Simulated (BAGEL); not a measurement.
# GeH3SCl (SMILES [SH][GeH2][Cl]): PBE0/aug-cc-pVDZ (density fitting with qzvpp-jkfit)

What is the energy change on altering one bond length of GeH3SCl at PBE0/aug-cc-pVDZ (density fitting with qzvpp-jkfit)? 

Program for the calculation: BAGEL 1.2.2.

### 1 The molecule

GeH3SCl: 6 atoms, total charge 0, spin state singlet. As SMILES, `[SH][GeH2][Cl]`. The coordinates come from a PBE0-D4/def2-TZVP relaxation. This is one conformer, not always the lowest.

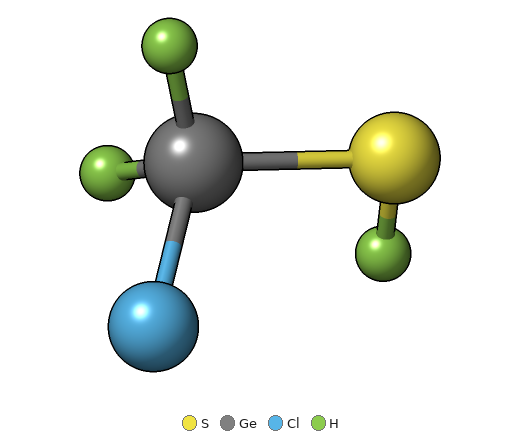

Viewed from a chosen angle; sulfur yellow, germanium grey, chlorine blue, hydrogen green.

### 2 The energy at PBE0/aug-cc-pVDZ (density fitting with qzvpp-jkfit)

Input file input.json:

```json
{ "bagel": [

{
  "title": "molecule",
  "basis": "aug-cc-pvdz.json",
  "df_basis": "qzvpp-jkfit",
  "angstrom": true,
  "geometry": [
    { "atom": "S", "xyz": [      -1.173700,      -1.328000,      -0.086900 ] },
    { "atom": "Ge", "xyz": [       0.432700,       0.138800,       0.275500 ] },
    { "atom": "Cl", "xyz": [      -0.360100,       2.143100,       0.341600 ] },
    { "atom": "H", "xyz": [      -1.332800,      -0.975800,      -1.373400 ] },
    { "atom": "H", "xyz": [       1.461900,       0.131100,      -0.858600 ] },
    { "atom": "H", "xyz": [       1.014100,      -0.173200,       1.655700 ] }
  ]
},

{ "title": "ks", "xc_func": "pbe0" },

{ "title": "print", "file": "orbitals.molden", "orbitals": true }

]}
```

The basis set aug-cc-pVDZ is read from a file made from the Basis Set Exchange's data (not shown).

The run is started by

```
$ BAGEL_NUM_THREADS=1 BAGEL input.json > input.out
```

Output:

```text
* using 1 threads per process

  ===============================================================
  ===============================================================

  *** Geometry ***

  { "atom" : "S", "xyz" : [     -2.217972,     -2.509556,     -0.164217 ] },
  { "atom" : "Ge", "xyz" : [      0.817684,      0.262294,      0.520620 ] },
  { "atom" : "Cl", "xyz" : [     -0.680490,      4.049872,      0.645530 ] },
  { "atom" : "H", "xyz" : [     -2.518627,     -1.843995,     -2.595350 ] },
  { "atom" : "H", "xyz" : [      2.762591,      0.247743,     -1.622519 ] },
  { "atom" : "H", "xyz" : [      1.916371,     -0.327301,      3.128820 ] },

  Number of auxiliary basis functions:      576

  Since a DF basis is specified, we compute 2- and 3-index integrals:
    o Being stored without compression. Storage requirement is 0.063 GB

  Number of basis functions:      117
  Number of electrons      :       68

    * METHOD: MOLECULE                             0.71

  *** Kohn-Sham DFT ***

    * Removing 10042 points whose weight is below 1.00e-10
    * Grid points: 79394

  === Nuclear Repulsion ===
   345.7382606894

       - DIIS with orbital gradients will be used.

  === KS iteration (pbe0 / aug-cc-pvdz.json) ===
      0      -2914.79233892          0.07847506           0.80
      1      -2811.99613265          0.18329454           0.76
      2      -2911.18876438          0.06440129           0.76
      3      -2805.10023544          0.18988137           0.76
      4      -2908.55772863          0.11799883           0.76
      5      -2929.40073930          0.08952330           0.76
      6      -2921.33512939          0.11137952           0.76
      7      -2875.12794029          0.37774011           0.76
      8      -2917.91070638          0.08520420           0.76
      9      -2935.99833883          0.03096844           0.76
     10      -2936.28632734          0.02199948           0.76
     11      -2936.58431547          0.01054570           0.76
     12      -2936.68396008          0.00241904           0.76
     13      -2936.68741217          0.00137591           0.76
     14      -2936.68889187          0.00017304           0.76
     15      -2936.68891489          0.00006768           0.76
     16      -2936.68892022          0.00001549           0.76
     17      -2936.68892050          0.00000354           0.76
     18      -2936.68892051          0.00000099           0.77
     19      -2936.68892051          0.00000026           0.76
     20      -2936.68892051          0.00000010           0.77
     21      -2936.68892051          0.00000006           0.77
     22      -2936.68892051          0.00000001           0.76
    * SCF iteration converged.

    * Permanent dipole moment:
           (   -0.454503,     0.421318,     0.261267) a.u.

    * METHOD: KS                                  18.36

    * METHOD: PRINT                                0.06

  ===============================================================
```

It took 20 s on 1 thread of Arm Neoverse N1, shared host; peak memory 0.49 GiB.

### 3 The distorted shape

Input file input.json:

```json
{ "bagel": [

{
  "title": "molecule",
  "basis": "aug-cc-pvdz.json",
  "df_basis": "qzvpp-jkfit",
  "angstrom": true,
  "geometry": [
    { "atom": "S", "xyz": [   -1.348137,   -1.234391,   -0.501001 ] },
    { "atom": "Ge", "xyz": [    0.258263,    0.232409,   -0.138601 ] },
    { "atom": "Cl", "xyz": [   -0.534537,    2.236709,   -0.072501 ] },
    { "atom": "H", "xyz": [   -1.507237,   -0.882191,   -1.787501 ] },
    { "atom": "H", "xyz": [    1.287463,    0.224709,   -1.272701 ] },
    { "atom": "H", "xyz": [    1.014100,   -0.173200,    1.655700 ] }
  ]
},
{
  "title": "ks",
  "xc_func": "pbe0"
},
{
  "title": "print",
  "file": "orbitals.molden",
  "orbitals": true
}

]}
```

The basis set aug-cc-pVDZ is read from a file made from the Basis Set Exchange's data (not shown).

The run is started by

```
$ BAGEL_NUM_THREADS=1 BAGEL input.json > input.out
```

Output:

```text
* using 1 threads per process

  ===============================================================
  ===============================================================

  *** Geometry ***

  { "atom" : "S", "xyz" : [     -2.547610,     -2.332661,     -0.946755 ] },
  { "atom" : "Ge", "xyz" : [      0.488046,      0.439189,     -0.261918 ] },
  { "atom" : "Cl", "xyz" : [     -1.010129,      4.226767,     -0.137007 ] },
  { "atom" : "H", "xyz" : [     -2.848265,     -1.667099,     -3.377887 ] },
  { "atom" : "H", "xyz" : [      2.432952,      0.424638,     -2.405056 ] },
  { "atom" : "H", "xyz" : [      1.916371,     -0.327301,      3.128820 ] },

  Number of auxiliary basis functions:      576

  Since a DF basis is specified, we compute 2- and 3-index integrals:
    o Being stored without compression. Storage requirement is 0.063 GB

  Number of basis functions:      117
  Number of electrons      :       68

    * METHOD: MOLECULE                             0.71

  *** Kohn-Sham DFT ***

    * Removing 9734 points whose weight is below 1.00e-10
    * Grid points: 79702

  === Nuclear Repulsion ===
   342.5447004176

       - DIIS with orbital gradients will be used.

  === KS iteration (pbe0 / aug-cc-pvdz.json) ===
      0      -2915.53492194          0.07550688           0.81
      1      -2817.35169383          0.17938589           0.77
      2      -2911.32898780          0.06011441           0.77
      3      -2804.24373672          0.17659082           0.77
      4      -2908.55255441          0.10886350           0.76
      5      -2929.17176448          0.09095665           0.76
      6      -2834.74243427          0.24713363           0.77
      7      -2836.60317818          0.21959260           0.77
      8      -2916.10519203          0.09057617           0.77
      9      -2935.11287949          0.04493993           0.77
     10      -2936.21693988          0.02352437           0.76
     11      -2936.55211477          0.00901217           0.77
     12      -2936.62996855          0.00432905           0.77
     13      -2936.65048127          0.00114680           0.77
     14      -2936.65184318          0.00033616           0.76
     15      -2936.65194886          0.00007478           0.77
     16      -2936.65195494          0.00001352           0.77
     17      -2936.65195512          0.00000408           0.77
     18      -2936.65195513          0.00000152           0.77
     19      -2936.65195514          0.00000051           0.77
     20      -2936.65195514          0.00000021           0.77
     21      -2936.65195514          0.00000003           0.77
     22      -2936.65195514          0.00000002           0.78
     23      -2936.65195514          0.00000000           0.78
    * SCF iteration converged.

    * Permanent dipole moment:
           (   -0.326013,     0.358109,     0.466687) a.u.

    * METHOD: KS                                  19.24

    * METHOD: PRINT                                0.06

  ===============================================================
```

Wall time 20 s (1 thread of Arm Neoverse N1, shared host); peak memory 0.49 GiB.

### 4 What came out

At PBE0/aug-cc-pVDZ (density fitting with qzvpp-jkfit):

| quantity | value |
| --- | --- |
| first shape: total energy | -2936.68892 Eh |
| first shape: dipole moment | 1.71 D |
| first shape: HOMO energy | -7.85 eV |
| first shape: LUMO energy | -0.87 eV |
| first shape: HOMO–LUMO gap | 6.98 eV |
| distorted shape: total energy | -2936.65196 Eh |
| distorted shape: dipole moment | 1.71 D |
| distorted shape: HOMO energy | -7.95 eV |
| distorted shape: LUMO energy | -1.70 eV |
| distorted shape: HOMO–LUMO gap | 6.25 eV |
| energy change with the Ge2–H6 bond stretched from 1.530 to 1.989 Å | 1.006 eV |

What this shows: With the Ge2–H6 bond stretched from 1.530 to 1.989 Å the energy rises by 1.01 eV (23 kcal/mol). The first shape isn't relaxed at this level, so the change isn't measured from a minimum.
